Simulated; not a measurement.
# Al wire along [110], 7 atoms a period: bands by functional and under strain, part 2 of 3

What gap, if any, does the Al wire along [110], 7 atoms a period have, and how does it change with the functional and under strain?

DFT PBE, plane waves, PAW; relaxation of a wire's period (the session's first sound run).

So far. Step 2 (Relaxation of atoms and period): The cell's length comes to 2.603 Å with spin left out.

**3. The perfect wire**

This step: DFT PBE, plane waves, PAW; channels and complex bands of a perfect wire.

At the relaxed period the Bloch states of the perfect wire are found at each energy: those that move forward count the open channels, and those that decay describe how a disturbance dies away inside the wire itself. An energy step of 0.035 eV is under the 0.039 eV that the program asks for its thermal average at 300 K.

Contents of input.yaml:

```yaml
crystal:
  lattice:
    - [10.84, 0.0, 0.0]
    - [0.0, 12.513, 0.0]
    - [0.0, 0.0, 2.6027601208]
  atoms:
    - { symbol: Al, position: [0.5, 0.27737105, 0.0] }
    - { symbol: Al, position: [0.5, 0.500016894, 0.0] }
    - { symbol: Al, position: [0.301730284, 0.391466707, 0.5] }
    - { symbol: Al, position: [0.301730284, 0.608567081, 0.5] }
    - { symbol: Al, position: [0.698269716, 0.391466707, 0.5] }
    - { symbol: Al, position: [0.698269716, 0.608567081, 0.5] }
    - { symbol: Al, position: [0.5, 0.722662738, 0.0] }
kpoints:
  mp_grid: { grid: [1, 1, 31] }
  band_path: { path: ["Γ", Z], npoints: 50 }
scf:
  occupations: { method: fermi_dirac, width: 0.05 }
hamiltonian:
  xc: pbe
output:
  transmission:
    e_range: [-2, 2]
    de: 0.035
    kmesh: [1, 1]
    reduced_basis: true
    leads: [[0, 0]]
  dos: { e_range: [-5, 4] }
  write_potential: true
  write_density: true
  volumetric_format: npy
  elf: true
```

Command:

```bash
> dft run input.yaml --threads 4 --pin off --max-ram 16384MiB --backend cpu --events-out ev --progress --plain --runs-dir out
```

Numbers of over 12 decimals in the logs are rounded to 6 here.

Log:

```text
[...]
Crystal: 7 atoms, lattice volume = 353.041 Å³
Basis set: ecut = 420 eV, 6933 PW (Γ)
Bands: 18, of which v1, the nominal top of the filled ones, is band 11 counted from 1 (10 counted from 0)
Symmetry: 8 space group operations
[...]
k-points: 16 of 31
[...]
SCF iter   1: F=—  HF=-3758.818413 eV  |F-HF|=—  |Δ(HF+E_count)|=         —  Δρ=2.23e-3  dr2=6.78e-2  ethr=1.77e-3  ⟨swp⟩=9.4  Hψ=2134  notcnv=0
[...]
SCF iter   7: F=-3758.812686 eV  HF=-3758.812686 eV  |F-HF|=1.76e-9  |Δ(HF+E_count)|=   2.77e-9  Δρ=5.61e-7  dr2=3.23e-9  ethr=3.70e-10  ⟨swp⟩=1.0  Hψ=813  notcnv=0
SCF 1 converged in 7 iterations: F = -3758.812686 eV  dr2 = 3.23e-9
[...]
NSCF: frozen V_eff on 51 k-points
transmission: 4 of 24 steps passed
transmission: 8 of 24 steps passed
[...]
transmission: 24 of 24 steps passed
WARN: The output density's exchange-correlation potential varies sharply where the density is thin. Do not read a vacuum level from v_tot or v_xc, or from such a field of the output density. On a cell that repeats whose density bears no net charge and no dipole along the vacuum's axis use v_es (v_loc + v_h of the components); under efield.dipole_correction with no amplitude use v_es + v_field, which holds any externa [...]
SCF converged after 7 iterations
Free energy (F): -3758.812686 eV
[...]
Internal energy: -3758.783568 eV  (E = F + TS)
E sigma→0 (E₀):  -3758.798127 eV
Entropy (-TS):   -0.029118 eV (-4.160 meV/atom)
Fermi energy:    0.024810 eV
[...]
--- Band table (eV; the first three rows and the last of 16) ---
  k-point 0: bands = [... 7 lower, -2.8480, -2.5311, -2.0340, -0.8687, -0.3981, 0.8188, 0.9596, 1.4715, ... 3 higher]
  k-point 1: bands = [... 7 lower, -2.8269, -2.5097, -2.0128, -0.8479, -0.3769, 0.8397, 0.9809, 1.4926, ... 3 higher]
  k-point 2: bands = [... 7 lower, -2.7635, -2.4455, -1.9490, -0.7857, -0.3135, 0.9022, 1.0445, 1.5556, ... 3 higher]
  k-point 15: bands = [... 7 lower, -1.5381, -0.1981, 0.0854, 0.1376, 0.6571, 1.2673, 1.8970, 1.9446, ... 3 higher]
--- Transmission ---
  basis      : 1189 plane waves across, 4 finite elements along
  points     : 1, standing for a mesh of 1 x 1
  filling    : by the input's occupations and mesh, since the crystals that have channels conduct as metals do. If one of these is a semiconductor, that mesh has misplaced its level
  energies   : 115 from -2.000000 to 1.990000 eV about the Fermi level, 0.035000 eV apart; the leads are filled to 0.000000 eV, and channels, transmission and decay are at -0.005000 eV
  crystal 0  : Al7, at the sites [0, 0], period 2.6028 Å: whole cells are its period
    offset         : up to 0.0000 Å between an atom of the period and one for which it stands
    filled         : 0.9 meV under the level at which it is neutral
    channels       : 6.000000e0 a spin
    conductance    : 3.2284e14 S/m² at 300 K; may be off by some 0.1 % by where its bands' edges are placed, 0.2 % from the distance to neutral
```

The job ended after 3.6 min (4 threads of Arm Neoverse V1, shared host; peak memory 2 GiB).

The column dr2 measures how far the density is from self-consistency, as an energy; F and HF (Harris–Foulkes) agree once it is small.

This step gave:

| Quantity | Value |
| --- | --- |
| energy at zero smearing | -3758.7981 eV |
| channels at the energy nearest the Fermi level, one spin | 6 |
| conductance of the lead as this run defines it | 5.652 G₀ |
| band gap | 0 eV |

The open channels of the lead, one spin by energy, zero at the Fermi level:

| energy (eV) | open channels of the lead, one spin |
| --- | --- |
| -2.000 | 8 |
| -1.790 | 8 |
| -1.615 | 10 |
| -1.405 | 8 |
| -1.195 | 6 |
| -0.985 | 6 |
| -0.810 | 7 |
| -0.600 | 7 |
| -0.390 | 8 |
| -0.215 | 6 |
| -0.005 | 6 |
| 0.205 | 9 |
| 0.415 | 9 |
| 0.590 | 10 |
| 0.800 | 11 |
| 1.010 | 12 |
| 1.185 | 14 |
| 1.395 | 13 |
| 1.605 | 14 |
| 1.815 | 13 |

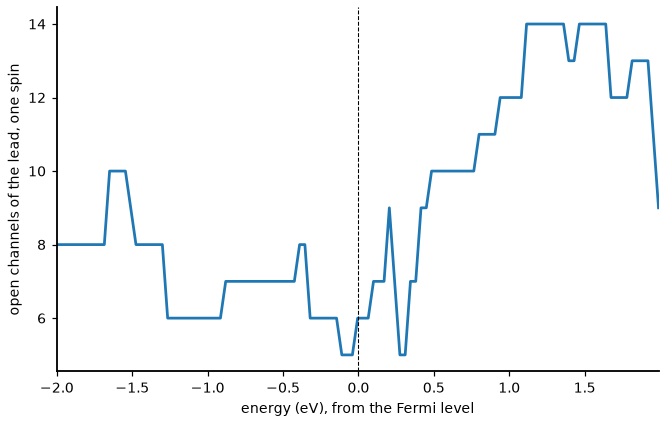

Open channels of the lead, one spin against energy.

The slowest values at each energy, most degenerate partners merged, listed up to 1.5 1/Å. Table of Im kz of the slowest decaying states by energy, zero at the Fermi level:

| energy (eV) | decay 1 (Å⁻¹) | decay 2 (Å⁻¹) | decay 3 (Å⁻¹) | decay 4 (Å⁻¹) |
| --- | --- | --- | --- | --- |
| -2.0000 | 0.0490 | 0.564 | 0.671 | 0.882 |
| -1.7550 | 0.0288 | 0.498 | 0.617 | 0.844 |
| -1.5100 | 0.0221 | 0.422 | 0.557 | 0.803 |
| -1.2650 | 0.0225 | 0.0661 | 0.0706 | 0.328 |
| -0.9850 | 0.0765 | 0.0853 | 0.0882 | 0.163 |
| -0.7400 | 0.0888 | 0.0905 | 0.0911 | 0.301 |
| -0.4950 | 0.0825 | 0.0844 | 0.0924 | 0.144 |
| -0.2500 | 0.0307 | 0.0641 | 0.0654 | 0.0838 |
| -0.0050 | 0.0297 | 0.0423 | 0.0612 | 0.477 |
| 0.2400 | 0.0140 | 0.0257 | 0.0300 | 0.398 |
| 0.4850 | 0.0596 | 0.298 | 0.357 | 0.518 |
| 0.7650 | 0.0626 | 0.0916 | 0.220 | 0.437 |
| 1.0100 | 0.0368 | 0.351 | 0.660 | 0.734 |
| 1.2550 | 0.234 | 0.605 | 0.685 | 0.717 |
| 1.5000 | 0.0260 | 0.544 | 0.633 | 0.669 |
| 1.7450 | 0.0213 | 0.0307 | 0.476 | 0.575 |

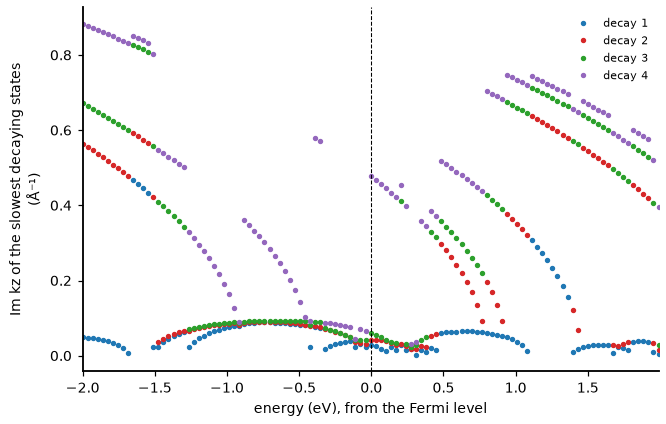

Im kz of the slowest decaying states, plotted against energy.

The electronic bands at the labelled points (eV, zero at the Fermi level):

| point | band 7 | band 8 | band 9 | band 10 | band 11 | band 12 | band 13 | band 14 |
| --- | --- | --- | --- | --- | --- | --- | --- | --- |
| Γ | -3.73 | -2.87 | -2.56 | -2.06 | -0.89 | -0.42 | 0.79 | 0.93 |
| Z | -1.53 | -1.50 | -0.13 | -0.01 | 0.09 | 0.48 | 1.38 | 1.81 |

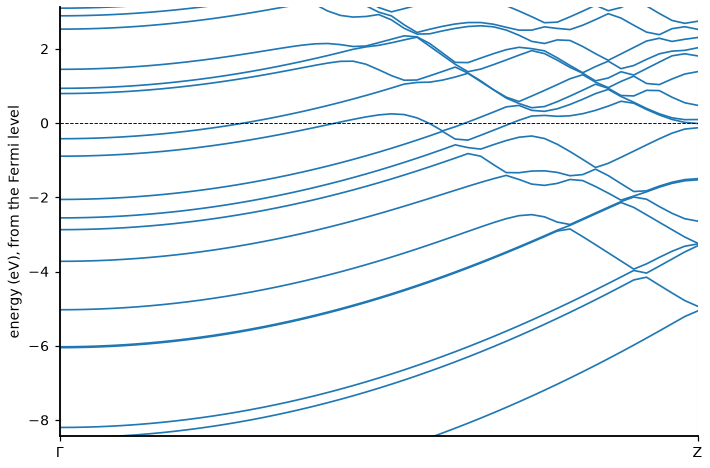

Electronic bands along the path.

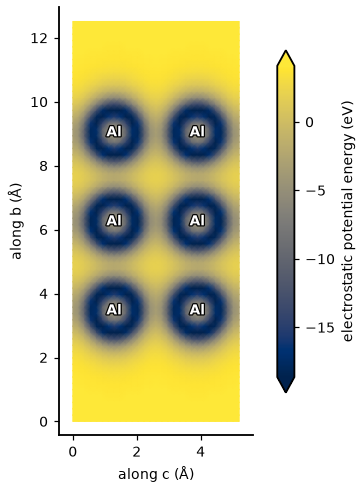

Electrostatic potential energy in the cb plane at fractional x = 0.500, with atoms of Al within 0.2 Å of it. With pseudopotentials it is smooth inside the atoms' cores, unlike the true potential. The map starts off the cell's origin, so that atoms lie inside it.

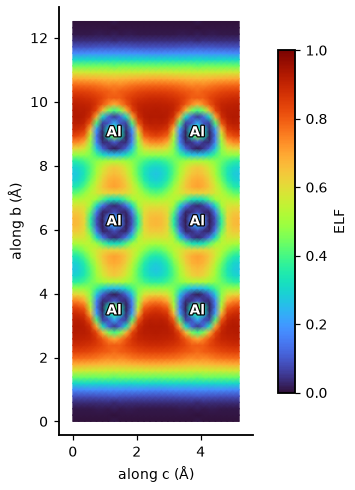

ELF in the cb plane at fractional x = 0.500, with atoms of Al within 0.2 Å of it. It is the smooth field of the valence electrons, not physical close to the nuclei. The map starts off the cell's origin, so that atoms lie inside it.

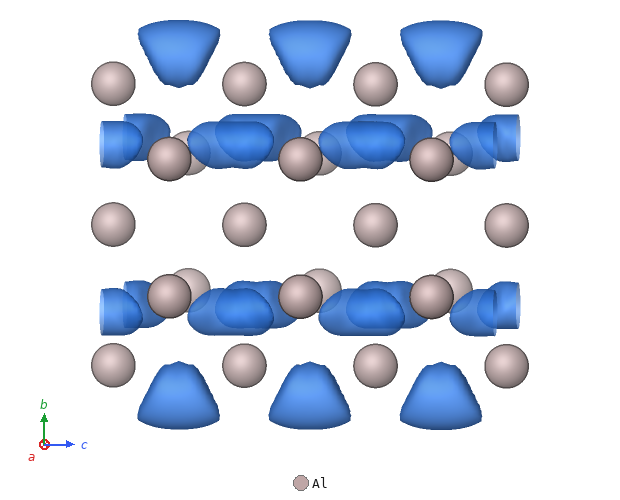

Surface of ELF = 0.85. 1×1×3 cells are drawn.

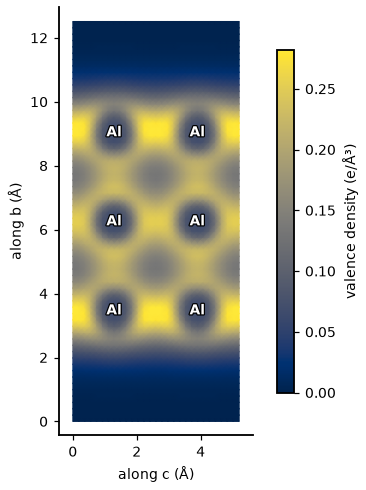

Valence density in the cb plane at fractional x = 0.500, with atoms of Al within 0.2 Å of it. It is the smooth field of the valence electrons, not physical close to the nuclei. The map starts off the cell's origin, so that atoms lie inside it.

By hand: the program gives 3.2284 × 10^14 S/m² over the cell's cross-section of 135.64 Å² = 1.356 × 10^-18 m², so one cell conducts 4.379 × 10^-4 S. Divided by G0 = 2e²/h = 7.748 × 10^-5 S this is 5.65 G0, a resistance of 2.28 kΩ.

At the computed energy nearest the Fermi level there are 6 channels a spin, and the thermal average gives 5.65 G₀.

**4. Another level of theory, level LDA, cutoff 420 eV**

This step: DFT LDA, plane waves, PAW; bands of a perfect wire at the PBE geometry.

The atoms stay at the PBE geometry and the functional changes. At fixed atoms LDA and the gradient-corrected functionals usually give like bands; this run checks that. Against the first PBE run of this kind, the mesh along the wire has 24 points against 31.

input.yaml, the sections that differ from step 3:

```yaml
kpoints:
  mp_grid: { grid: [1, 1, 24] }
  band_path: { path: ["Γ", Z], npoints: 50 }
hamiltonian:
  xc: lda
# crystal, scf: as in step 3
# output: removed
```

Log:

```text
[...]
Crystal: 7 atoms, lattice volume = 353.041 Å³
Basis set: ecut = 420 eV, 6933 PW (Γ)
Bands: 18, of which v1, the nominal top of the filled ones, is band 11 counted from 1 (10 counted from 0)
Symmetry: 8 space group operations
[...]
k-points: 13 of 24
[...]
SCF iter   1: F=—  HF=-3585.822697 eV  |F-HF|=—  |Δ(HF+E_count)|=         —  Δρ=2.60e-3  dr2=1.09e-1  ethr=1.77e-3  ⟨swp⟩=9.2  Hψ=1735  notcnv=0
[...]
SCF iter   6: F=-3585.806920 eV  HF=-3585.806920 eV  |F-HF|=1.17e-9  |Δ(HF+E_count)|=   8.54e-8  Δρ=3.62e-6  dr2=8.45e-8  ethr=4.76e-10  ⟨swp⟩=6.9  Hψ=1094  notcnv=0
SCF 1 converged in 6 iterations: F = -3585.806920 eV  dr2 = 8.45e-8
[...]
SCF converged after 6 iterations
Free energy (F): -3585.806920 eV
[...]
Internal energy: -3585.782038 eV  (E = F + TS)
E sigma→0 (E₀):  -3585.794479 eV
Entropy (-TS):   -0.024882 eV (-3.555 meV/atom)
Fermi energy:    -0.148030 eV
[...]
--- Band table (eV; the first three rows and the last of 13) ---
  k-point 0: bands = [... 7 lower, -2.9700, -2.6587, -2.1727, -0.9999, -0.5408, 0.6280, 0.7831, 1.2590, ... 3 higher]
  k-point 1: bands = [... 7 lower, -2.9349, -2.6231, -2.1373, -0.9654, -0.5056, 0.6628, 0.8185, 1.2944, ... 3 higher]
  k-point 2: bands = [... 7 lower, -2.8295, -2.5163, -2.0314, -0.8621, -0.4002, 0.7669, 0.9245, 1.3997, ... 3 higher]
  k-point 12: bands = [... 7 lower, -1.6048, -0.2880, -0.1892, -0.0746, 0.3168, 1.2134, 1.6409, 1.8980, ... 3 higher]
```

Elapsed: 4.4 s, on 4 threads; peak memory 0.56 GiB; 15 s of CPU time.

This step gave:

- energy at zero smearing: -3585.7945 eV

The electronic bands at the labelled points (eV, zero at the Fermi level):

| point | band 7 | band 8 | band 9 | band 10 | band 11 | band 12 | band 13 | band 14 |
| --- | --- | --- | --- | --- | --- | --- | --- | --- |
| Γ | -3.72 | -2.82 | -2.51 | -2.02 | -0.85 | -0.39 | 0.78 | 0.93 |
| Z | -1.49 | -1.46 | -0.14 | -0.04 | 0.07 | 0.46 | 1.36 | 1.79 |

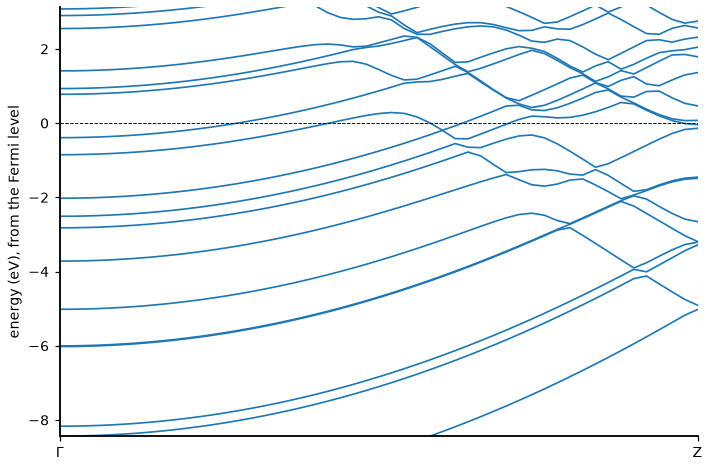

Electronic bands along the path.

Bands cross the Fermi level, as under PBE at the relaxed period.

**5. Another level of theory, level PBEsol, cutoff 420 eV**

This step: DFT PBEsol, plane waves, PAW; bands of a perfect wire at the PBE geometry.

The atoms stay at the PBE geometry and the functional changes. At fixed atoms LDA and the gradient-corrected functionals usually give like bands; this run checks that. Against the first PBE run of this kind, the mesh along the wire has 24 points against 31.

Changes to input.yaml since step 4:

```diff
@@ -19,2 +19,2 @@
 hamiltonian:
-  xc: lda
+  xc: pbesol
```

Log:

```text
[...]
Crystal: 7 atoms, lattice volume = 353.041 Å³
Basis set: ecut = 420 eV, 6933 PW (Γ)
Bands: 18, of which v1, the nominal top of the filled ones, is band 11 counted from 1 (10 counted from 0)
Symmetry: 8 space group operations
[...]
k-points: 13 of 24
[...]
--- Band table (eV; the first three rows and the last of 13) ---
  k-point 0: bands = [... 7 lower, -2.8871, -2.5680, -2.0816, -0.8910, -0.4330, 0.7823, 0.9035, 1.4306, ... 3 higher]
  k-point 1: bands = [... 7 lower, -2.8519, -2.5323, -2.0462, -0.8564, -0.3978, 0.8170, 0.9389, 1.4657, ... 3 higher]
  k-point 2: bands = [... 7 lower, -2.7461, -2.4252, -1.9399, -0.7528, -0.2921, 0.9208, 1.0449, 1.5702, ... 3 higher]
  k-point 12: bands = [... 7 lower, -1.5062, -0.1413, -0.0249, 0.0776, 0.4644, 1.3815, 1.8097, 2.0113, ... 3 higher]
[key lines of the parts left out:]
SCF converged after 7 iterations
Free energy (F): -3667.544913 eV
Fermi energy:    -0.024587 eV
```

Elapsed: 3.9 s, on 4 threads; peak memory 0.58 GiB; 15 s of CPU time.

Electronic bands along the path, in eV, zero at the Fermi level:

| point | band 7 | band 8 | band 9 | band 10 | band 11 | band 12 | band 13 | band 14 |
| --- | --- | --- | --- | --- | --- | --- | --- | --- |
| Γ | -3.69 | -2.86 | -2.54 | -2.06 | -0.87 | -0.41 | 0.81 | 0.93 |
| Z | -1.51 | -1.48 | -0.12 | 0.00 | 0.10 | 0.49 | 1.41 | 1.83 |

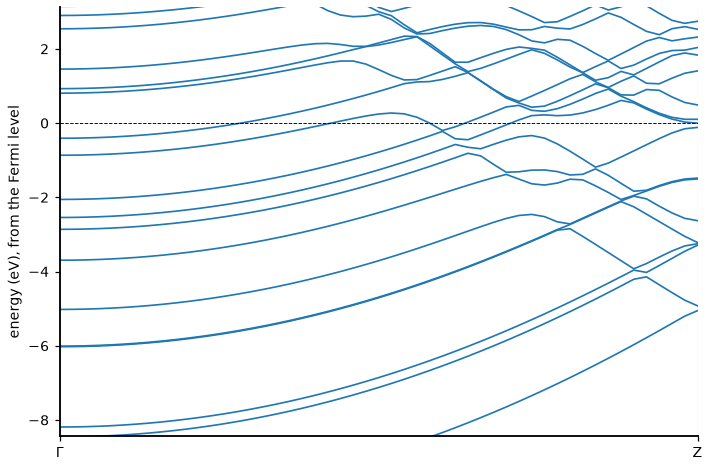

Electronic bands along the path.

Bands cross the Fermi level, as under PBE at the relaxed period.

**6. Another level of theory, level r2SCAN, cutoff 500 eV**

This step: DFT r2SCAN, plane waves, PAW; bands of a perfect wire at the PBE geometry.

The atoms stay at the PBE geometry and the functional changes. r2SCAN also reads the kinetic-energy density; it often gives larger moments and wider gaps than PBE, at a higher cost. Against the first PBE run of this kind, the cutoff is 500 eV against 420 and the mesh along the wire has 24 points against 31.

Changes to input.yaml since step 5:

```diff
@@ -19,2 +19,2 @@
 hamiltonian:
-  xc: pbesol
+  xc: r2scan
```

Log:

```text
[...]
Crystal: 7 atoms, lattice volume = 353.041 Å³
Basis set: ecut = 500 eV, 9023 PW (Γ), exchange–correlation on 320×384×80 points (64 copies of the dense FFT grid, shifted against one another)
Bands: 18, of which v1, the nominal top of the filled ones, is band 11 counted from 1 (10 counted from 0)
Symmetry: 8 space group operations
[...]
k-points: 13 of 24
[...]
--- Band table (eV; the first three rows and the last of 13) ---
  k-point 0: bands = [... 7 lower, -3.1421, -2.8037, -2.2763, -0.9970, -0.4996, 0.9045, 0.9973, 1.5927, ... 3 higher]
  k-point 1: bands = [... 7 lower, -3.1042, -2.7652, -2.2381, -0.9597, -0.4616, 0.9411, 1.0350, 1.6293, ... 3 higher]
  k-point 2: bands = [... 7 lower, -2.9907, -2.6498, -2.1237, -0.8483, -0.3477, 1.0504, 1.1477, 1.7377, ... 3 higher]
  k-point 12: bands = [... 7 lower, -1.6636, -0.0518, 0.1318, 0.1686, 0.6102, 1.5812, 2.0339, 2.1419, ... 3 higher]
[key lines of the parts left out:]
SCF converged after 7 iterations
Free energy (F): -3778.870953 eV
Fermi energy:    -0.018809 eV
```

The job ended after 8.7 s (4 threads; peak memory 1.2 GiB; 33 s of CPU time).

The electronic bands at the labelled points (eV, zero at the Fermi level):

| point | band 8 | band 9 | band 10 | band 11 | band 12 | band 13 | band 14 | band 15 |
| --- | --- | --- | --- | --- | --- | --- | --- | --- |
| Γ | -3.12 | -2.78 | -2.26 | -0.98 | -0.48 | 0.92 | 1.02 | 1.61 |
| Z | -1.64 | -0.03 | 0.15 | 0.19 | 0.63 | 1.60 | 2.05 | 2.16 |

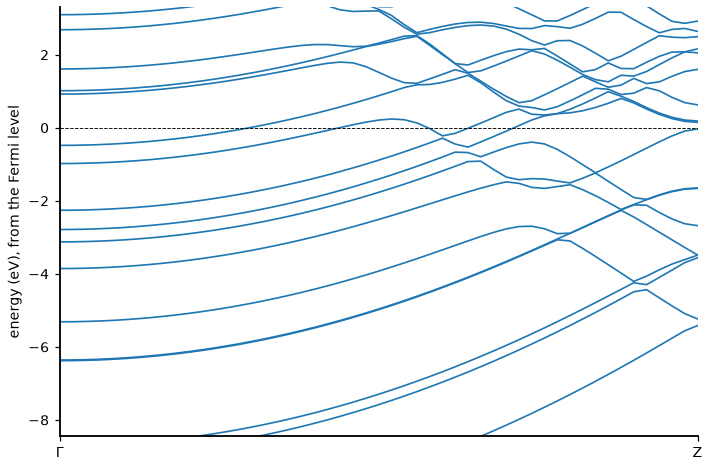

Electronic bands along the path.

Bands cross the Fermi level, as under PBE at the relaxed period.

**7. Levels at the same atoms, level HSE06, cutoff 420 eV**

This step: DFT HSE06, plane waves, PAW; levels of a perfect wire at the PBE geometry.

The atoms stay at the PBE geometry and the functional changes. HSE06 mixes in a quarter of short-range exact exchange, which removes part of the self-interaction that closes gaps; it is dear, so the mesh is thinner and no path is run. Against the first PBE run of this kind, the mesh along the wire has 12 points against 31.

Changes to input.yaml since step 6:

```diff
@@ -14,4 +14,3 @@
 kpoints:
-  mp_grid: { grid: [1, 1, 24] }
-  band_path: { path: ["Γ", Z], npoints: 50 }
+  mp_grid: { grid: [1, 1, 12] }
 scf:
@@ -19,2 +18,2 @@
 hamiltonian:
-  xc: r2scan
+  xc: hse06
```

Log:

```text
exact exchange: scf.exx.singularity resolves to wigner_seitz, which cuts the screened interaction at the faces of the exchange supercell's Wigner-Seitz cell, so that each pair interacts once, at the shortest of its separations (the periodic images that this leaves out come, for a point-like exchange hole, to about 0.001 eV on a filled level). The cut falls within the interaction's reach, and what an exchange supercel [...]
[...]
Crystal: 7 atoms, lattice volume = 353.041 Å³
[...]
--- Band table (eV; the first three rows and the last of 7) ---
  k-point 0: bands = [... 7 lower, -3.3480, -2.9871, -2.4778, -1.0987, -0.5479, 1.0057]
  k-point 1: bands = [... 7 lower, -3.1833, -2.8210, -2.3065, -0.9323, -0.3742, 1.1540]
  k-point 2: bands = [... 7 lower, -2.6900, -2.3223, -1.7939, -0.4482, 0.1373, 1.5856]
  k-point 6: bands = [... 7 lower, -1.7983, -0.0419, 0.1441, 0.1718, 0.6273, 1.6572]
  guard bands above this table: 5 of the run's 18 bands. The solve was not asked for them (output.publish_guard_bands: true or output.eigenvalues: true publishes all)
[key lines of the parts left out:]
Free energy (F): -3761.103290 eV
Fermi energy:    0.076138 eV
```

It took 21 s on 4 threads; peak memory 3.5 GiB.

(Continued in part 3 of 3.)

[Logs are printed without paths, hosts, clocks, repeated set-up lines and the standing remarks that a program may print on its own settings, such as how far it seeks lower states.]

[Hosts, paths, dates, database ids (printed as entryN), source tags and the programs' standing remarks are cut or masked in the printed files.]
